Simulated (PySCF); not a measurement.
# One shape, several levels: doublet C2H3N+

Aim: a comparison of 4 runs (U-wB97M-V/def2-SVPD, UB2PLYP/def2-SVPD, UM06-2X/def2-SVPD, USCS-MP2/def2-SVPD) of doublet C2H3N+. The job is set up through a Python script.

The calculation is run with PySCF 2.14.0.

3 further runs of the same task are left out: 3 set aside as unsound or not needed.

## 1. The structure to begin with

C2H3N+: 6 atoms, total charge +1, spin state doublet. SMILES of the parent species: `[C-]#[N+]C`. Geometry: relaxed at PBE0-D4/def2-TZVP. That shape belongs to the parent species and isn't relaxed for this state.

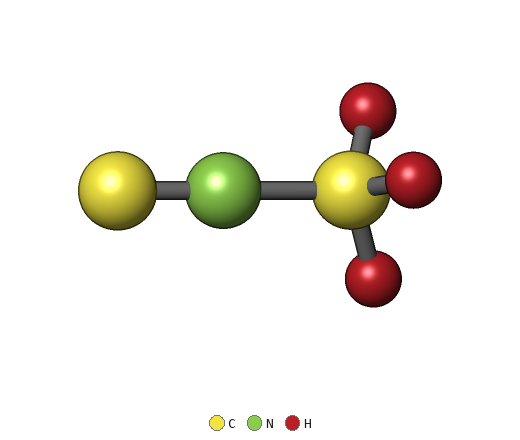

Viewed from a chosen angle; carbon yellow, nitrogen green, hydrogen red.

## 2. A single-point energy at U-wB97M-V/def2-SVPD (run 1)

The input, job.py:

```python
from pyscf import gto, dft

mol = gto.Mole()
mol.atom = '''
C    0.799440  -1.723200   0.884040
N    0.355210  -0.765800   0.392860
C   -0.182520   0.393390  -0.201820
H   -1.130780   0.156250  -0.686030
H    0.510850   0.783150  -0.948300
H   -0.352210   1.156210   0.559240
'''
mol.max_memory = 1860
mol.spin = 1
mol.verbose = 3
mol.basis = 'def2-svpd'
mol.charge = 1
mol.build()

mf = dft.UKS(mol, xc='wb97m-v')
mf.nlcgrids.level = 1
mf.conv_tol = 1e-10
mf.grids.level = 5
mf.kernel()
if not mf.converged:
    mf = mf.newton().run(mf.mo_coeff, mf.mo_occ)

etot = mf.e_tot
print('E = %.10f Eh' % etot)
```

Command:

```
$ OMP_NUM_THREADS=1 python job.py
```

What it wrote:

```text
WARN: HOMO -0.343638598208927 >= LUMO -0.343638598208928

converged SCF energy = -132.149138577995  <S^2> = 0.78295815  2S+1 = 2.032691
E = -132.1491385780 Eh
```

It took 83 s on 1 thread of Arm Neoverse V1, shared host; peak memory 0.48 GiB.

## 3. The energy at UB2PLYP/def2-SVPD (run 2)

The input, job.py:

```python
from pyscf import gto, dft, mp

mol = gto.M(
    atom=[
    ('C', (0.799440, -1.723200, 0.884040)),
    ('N', (0.355210, -0.765800, 0.392860)),
    ('C', (-0.182520, 0.393390, -0.201820)),
    ('H', (-1.130780, 0.156250, -0.686030)),
    ('H', (0.510850, 0.783150, -0.948300)),
    ('H', (-0.352210, 1.156210, 0.559240)),
],
    spin=1,
    charge=1,
    basis='def2-svpd',
    max_memory=1860,
    verbose=3,
)

mf = dft.UKS(mol)
mf.xc = '0.53*HF + 0.47*B88, 0.73*LYP'
mf.grids.level = 5
mf.conv_tol = 1e-10
mf.kernel()
if not mf.converged:
    mf = mf.newton().run(mf.mo_coeff, mf.mo_occ)

pt = mp.MP2(mf, frozen=3).run()
etot = mf.e_tot + 0.27 * pt.e_corr
print('PT2 part  %.8f' % (0.27 * pt.e_corr))
print(f'total energy: {etot:.8f} hartree')
```

Command:

```
$ OMP_NUM_THREADS=1 python job.py
```

What it wrote:

```text
converged SCF energy = -131.944187726465  <S^2> = 0.83268555  2S+1 = 2.0810435
E(UMP2) = -132.445557802839  E_corr = -0.501370076373953
E(SCS-UMP2) = -132.434979225459  E_corr = -0.490791498994508
PT2 part  -0.13536992
total energy: -132.07955765 hartree
```

Wall time 24 s (1 thread of Arm Neoverse V1, shared host); peak memory 0.42 GiB.

Run 3 isn't shown in full; the table further down has it.

## 4. A single-point energy at USCS-MP2/def2-SVPD (run 4)

The input, mol.xyz:

```xyz
6
C2H3N
C      0.799440    -1.723200     0.884040
N      0.355210    -0.765800     0.392860
C     -0.182520     0.393390    -0.201820
H     -1.130780     0.156250    -0.686030
H      0.510850     0.783150    -0.948300
H     -0.352210     1.156210     0.559240
```

The input, job.py:

```python
from pyscf import gto, scf, mp

mol = gto.M(
    atom='mol.xyz',
    charge=1,
    basis='def2-svpd',
    max_memory=1860,
    spin=1,
    verbose=4,
)

mf = scf.UHF(mol)
mf.conv_tol = 1e-10
mf.kernel()
if not mf.converged:
    mf = mf.newton().run(mf.mo_coeff, mf.mo_occ)

pt = mp.MP2(mf, frozen=3).run()
energy = mf.e_tot + 1.2 * pt.e_corr_os + pt.e_corr_ss / 3
print(f'total energy: {energy:.8f} hartree')
```

Command:

```
$ OMP_NUM_THREADS=1 python job.py
```

What it wrote:

```text
PySCF version 2.14.0

[... 106 lines left out ...]
converged SCF energy = -131.434567453142  <S^2> = 1.1626151  2S+1 = 2.3770697
[... 1 line left out ...]
******** <class 'pyscf.mp.ump2.UMP2'> ********
nocc = (np.int64(8), np.int64(7)), nmo = (81, 81)
frozen orbitals 3
E(UMP2) = -131.804267912457  E_corr = -0.369700459315007
E(SCS-UMP2) = -131.794423130698  E_corr = -0.359855677556497
E_corr(same-spin) = -0.0966748541786673
E_corr(oppo-spin) = -0.27302560513634
total energy: -131.79442313 hartree
```

Wall time 2.9 s (1 thread of Arm Neoverse V1, shared host); peak memory 0.19 GiB.

## 5. Overview of the runs

| run | level | nlc grid | frozen core orbitals | energy (Eh) | HOMO energy (eV) | LUMO energy (eV) | ⟨S²⟩ | wall time |
| --- | --- | --- | --- | --- | --- | --- | --- | --- |
| 1 | U-wB97M-V/def2-SVPD | 1 | – | -132.149139 | -19.41 | -11.53 | 0.783 | 83 s |
| 2 | UB2PLYP/def2-SVPD | – | 3 | -132.079558 | -18.42 | -11.58 | 0.833 | 24 s |
| 3 | UM06-2X/def2-SVPD | – | – | -132.149212 | -18.43 | -15.83 | 0.784 | 56 s |
| 4 | USCS-MP2/def2-SVPD | – | 3 | -131.794423 | -20.81 | -7.41 | 1.163 | 2.9 s |

## 6. Summary of results

| quantity | value |
| --- | --- |
| run 4: total energy | -131.79442 Eh |
| run 4: HOMO energy (Hartree–Fock orbitals) (highest over α and β) | -20.81 eV |
| run 4: LUMO energy (Hartree–Fock orbitals) (lowest over α and β) | -7.41 eV |
| run 4: correlation energy (3 core orbitals frozen) | -359.9 mEh |
| run 4: ⟨S²⟩ of the reference determinant | 1.163 |

In words: Totals of different functionals can't be ranked against each other. Spin contamination of the reference: run 4 ⟨S²⟩ = 1.16. All runs together took 2.8 min, the longest 83 s.
